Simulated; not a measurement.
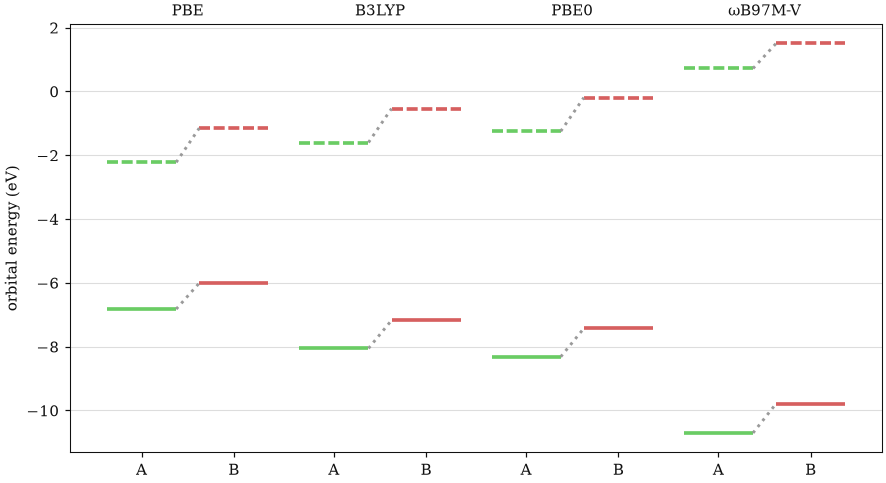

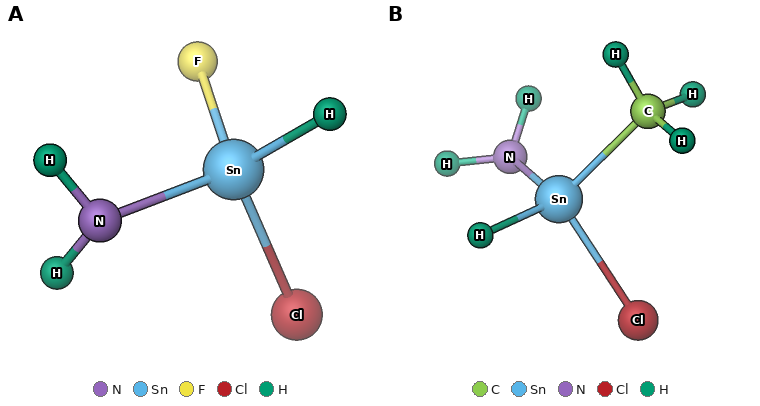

One change: A, SnNH₃ClF (SMILES [NH2][Sn@H]([F])[Cl]), becomes B, CH₆ClNSn (SMILES [CH3][Sn@@H]([NH2])[Cl]). F on Sn is replaced by CH₃. HOMO (solid) and LUMO (dashed) computed in def2-TZVPP at PBE0-D4/def2-TZVP geometries, both minima by their frequencies, gas phase. Empty levels above zero depend strongly on the basis.

What does the change do to HOMO and LUMO?

PBE: the HOMO rises by 0.82 eV, the LUMO rises by 1.07 eV, and the separation goes from 4.60 to 4.86 eV. B3LYP: the HOMO rises by 0.88 eV, the LUMO rises by 1.06 eV, and the separation goes from 6.45 to 6.64 eV. PBE0: the HOMO rises by 0.89 eV, the LUMO rises by 1.06 eV, and the separation goes from 7.07 to 7.23 eV. ωB97M-V: the HOMO rises by 0.92 eV, the LUMO rises by 0.79 eV, and the separation goes from 11.42 to 11.29 eV.

Do the functionals agree on the effect?

They agree on the direction for both levels; the HOMO shift lies between 0.82 and 0.92 eV and the LUMO shift between 0.79 and 1.07 eV, while the separations themselves differ by up to 6.8 eV between functionals.

Note: core potentials past krypton; spin-orbit coupling is left out, and with Sn it can shift these values.
